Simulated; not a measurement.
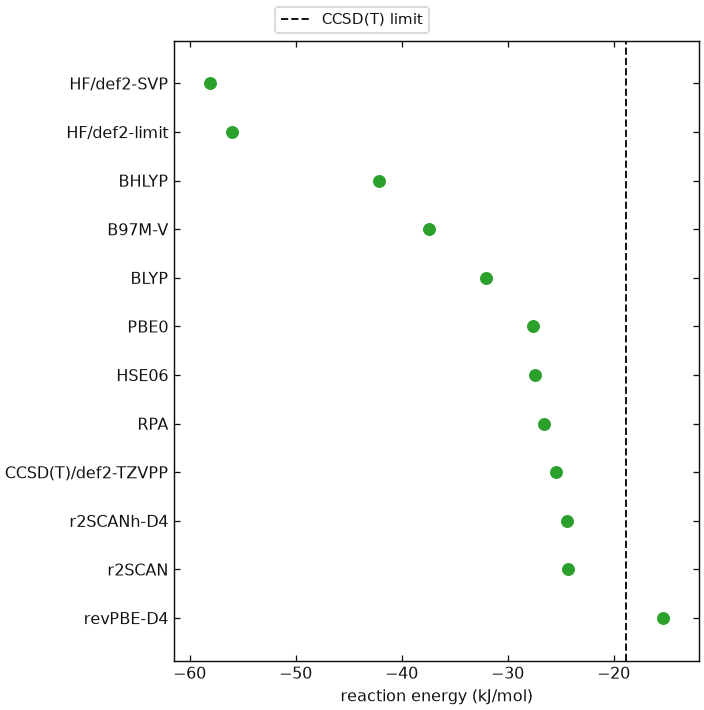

Electronic reaction energy of BSnNH₆ (N[BH][SnH3]) + H₂ ([H][H]) → BNH₄ (BN) + SnH₄ ([SnH4]) (SMILES in brackets) at several levels (functionals in def2-TZVPP unless a basis is named), isolated molecules at PBE0-D4 triple-zeta geometries, minima by their frequencies, no zero-point or thermal terms. The line is frozen-core CCSD(T) at the basis limit (MP2 extrapolated from triple and quadruple zeta, plus CCSD(T) less MP2 in a smaller set). RPA holds a correlation term that converges slowly with the basis, so part of the distance to the limit is basis error. No dispersion term is added to BHLYP, BLYP, PBE0, HSE06 and r2SCAN. The distance of HF/def2-SVP and CCSD(T)/def2-TZVPP to the limit includes basis error. Core potentials past Kr. The limit lies 6.6 kJ/mol from CCSD(T)/def2-TZVPP, so the line itself is uncertain by a part of that.

What range do the values span, the line included?

Answer. From −58.1 kJ/mol (HF/def2-SVP) to −15.3 kJ/mol (revPBE-D4).

What do zero-point energy and temperature add?

Answer. Zero-point change 9.9 kJ/mol; at 298.15 K and 1 bar the CCSD(T) limit plus thermal terms gives an enthalpy of reaction of −13.2 and a free energy of −14.5 kJ/mol (harmonic PBE0-D4 modes, ideal gas).

Note: outer-core shells are correlated without core-valence functions, which makes the correlated values less sure; spin-orbit coupling is left out, and with Sn it can shift these values.
